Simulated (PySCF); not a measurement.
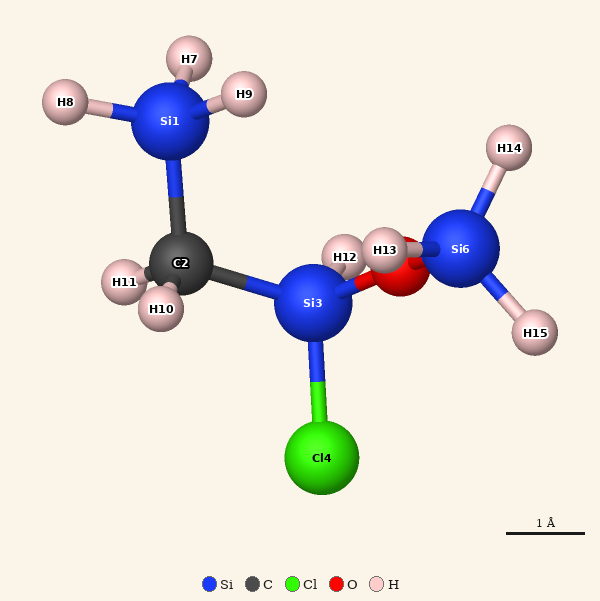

Figure 1. The input geometry of run 1 (ball-and-stick view, seen at a tilt; atoms are numbered from 1 in the order of the input). Bond lengths as drawn: Cl–Si 2.01 Å, C–H 1.09 Å, C–Si 1.89 to 1.90 Å, H–Si 1.46 to 1.47 Å and O–Si 1.61 to 1.62 Å.

## CH9ClOSi3: a failed or faulty run and its cure

System: CH9ClOSi3.
Method of run 1: GIAO PBE0/pcSseg-1 NMR shielding, non-relativistic, gas phase (PySCF 2.14.0).

The run did not end well. The geometry comes from this level: GFN2-xTB. Text and figures count atoms from 1; the logs count them from 0 in places.

The input, run 1:
```
{"job": {"kind": "nmr", "xc": "PBE0", "basis": "pcSseg-1", "pop": false, "scf": {"damp": 0.9, "max_cycle": 5}}, "charge": 0, "multiplicity": 1}
Si     1.827278    -1.139887     0.244753
C      1.429645     0.712688     0.095269
Si    -0.128768     1.091089    -0.906456
Cl    -0.605742     3.042242    -0.747724
O     -1.374267     0.231087    -0.344640
Si    -2.432693    -0.418358     0.701995
H      2.078176    -1.695995    -1.086685
H      3.035694    -1.284821     1.064287
H      0.720713    -1.854583     0.882565
H      1.325015     1.128241     1.099329
H      2.278154     1.227450    -0.355589
H     -0.054642     0.734837    -2.315872
H     -1.791258    -0.489237     2.014974
H     -2.713097    -1.737413     0.143078
H     -3.598622     0.460649     0.719011
```

The first line tells a small driver script what to run in PySCF; the rest is the geometry in Å.

Launched with:
```bash
OMP_NUM_THREADS=1 python <driver script> task.json out
```

Hardware: 1 CPU thread, shared host.

Output (run 1):
```
damping 0.90 in the first 6 cycles
final grid: 118288 points
cycle   1  E = -1446.7184907997  dE =  4.006e-01  |g| = 8.089e-01  |ddm| = 3.509e+00
cycle   2  E = -1446.7676836898  dE = -4.919e-02  |g| = 6.147e-01  |ddm| = 1.233e-01
cycle   3  E = -1446.7965347731  dE = -2.885e-02  |g| = 4.673e-01  |ddm| = 9.820e-02
cycle   4  E = -1446.8133761651  dE = -1.684e-02  |g| = 3.563e-01  |ddm| = 7.761e-02
cycle   5  E = -1446.8232171677  dE = -9.841e-03  |g| = 2.732e-01  |ddm| = 6.111e-02
SCF not converged, last energy = -1446.8232171677
```

What should be changed in this input?

Answer. Some settings of this run were drawn to be unusual or wrong. The run did not converge. At least one of its steps failed, so the values that rest on that step are not results. Likely cause: The residual was still falling when the limit of 5 iterations cut the run off.

A run of the same system that converges differs from this input as follows (lines with − go, lines with + come):
```diff
-"pop": false
-"scf": {"damp": 0.9
-"max_cycle": 5}
```

Output (run 2):
```
coarse grid: 14248 points
cycle   1  E = -1446.6769709870  dE =  3.991e-01  |g| = 8.045e-01  |ddm| = 3.511e+00
cycle   2  E = -1446.5073152120  dE =  1.697e-01  |g| = 1.241e+00  |ddm| = 1.556e+00
cycle   3  E = -1446.7924991559  dE = -2.852e-01  |g| = 1.277e-01  |ddm| = 1.086e+00
cycle   4  E = -1446.7956564416  dE = -3.157e-03  |g| = 4.145e-02  |ddm| = 1.473e-01
cycle   5  E = -1446.7960491128  dE = -3.927e-04  |g| = 9.061e-03  |ddm| = 4.143e-02
cycle   6  E = -1446.7960689545  dE = -1.984e-05  |g| = 2.658e-03  |ddm| = 1.179e-02
cycle   7  E = -1446.7960705132  dE = -1.559e-06  |g| = 5.308e-04  |ddm| = 2.911e-03
final grid: 118288 points
cycle   8  E = -1446.8384089019  dE = -1.495e-05  |g| = 8.304e-03  |ddm| = 1.600e-02
cycle   9  E = -1446.8383925110  dE =  1.639e-05  |g| = 1.235e-02  |ddm| = 1.413e-02
cycle  10  E = -1446.8384209950  dE = -2.848e-05  |g| = 8.950e-04  |ddm| = 8.920e-03
cycle  11  E = -1446.8384211113  dE = -1.162e-07  |g| = 2.603e-04  |ddm| = 8.387e-04
cycle  12  E = -1446.8384211279  dE = -1.658e-08  |g| = 4.332e-05  |ddm| = 2.511e-04
cycle  13  E = -1446.8384211283  dE = -4.034e-10  |g| = 1.327e-05  |ddm| = 5.335e-05
converged SCF energy = -1446.8384211283

GIAO shielding tensors (ppm)
atom      isotropic    diamagn.    paramagn.     s11        s22        s33       span
  0 Si     426.441     880.679    -454.238    401.660    413.819    463.844     62.183
  1 C      186.447     261.350     -74.903    178.190    182.021    199.130     20.940
  2 Si     358.464     879.046    -520.582    330.144    356.848    388.399     58.255
  3 Cl     881.445    1148.570    -267.124    758.682    894.813    990.842    232.160
  4 O      287.245     399.583    -112.338    221.185    296.324    344.226    123.040
  5 Si     392.809     879.994    -487.185    358.908    363.578    455.940     97.032
  6 H       27.747      29.660      -1.912     24.459     25.729     33.054      8.596
  7 H       27.595      28.982      -1.386     23.930     25.242     33.614      9.685
  8 H       27.731      31.027      -3.297     23.536     27.549     32.108      8.572
  9 H       31.337      33.527      -2.190     26.905     30.000     37.106     10.201
 10 H       31.725      30.744       0.981     26.186     30.063     38.927     12.740
 11 H       26.322      29.171      -2.849     22.923     24.141     31.902      8.979
 12 H       26.548      30.693      -4.145     22.901     25.682     31.060      8.159
 13 H       26.604      29.457      -2.854     23.079     24.773     31.959      8.880
 14 H       26.510      28.544      -2.034     22.641     25.080     31.808      9.167
```

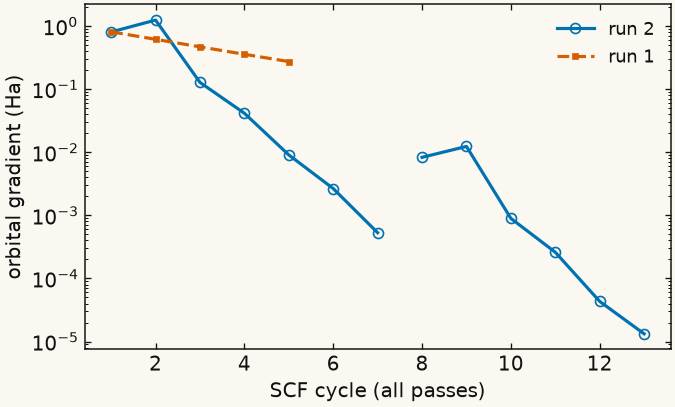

Figure 2. Convergence of the two runs: orbital gradient against the SCF cycle. A break in a curve parts two SCF passes (coarse and final grid). Run 2 takes 13 cycles in all, and run 1 stops after 5.

The two runs side by side:

| quantity | run 1 | run 2 |
| --- | --- | --- |
| outcome | not converged | converged |
| total energy (hartree) | – | −1446.838421 |
| HOMO (eV) | – | −8.45 |
| LUMO (eV) | – | 0.14 |
| dipole moment (D) | – | 1.47 |
| shielding of Si1 (ppm) | – | 426.4 |
| shielding of C2 (ppm) | – | 186.4 |
| shielding of Si3 (ppm) | – | 358.5 |
| shielding of Cl4 (ppm) | – | 881.4 |
| shielding of O5 (ppm) | – | 287.2 |
| shielding of Si6 (ppm) | – | 392.8 |
| shielding of H7 (ppm) | – | 27.7 |
| SCF iterations | – | 13 |
| basis functions | – | 175 |
| wall time (shared host) | 6.3 s | 23 s |

Hardware for the timed runs behind this: one thread of Arm Neoverse V1. The machines were shared with other jobs.
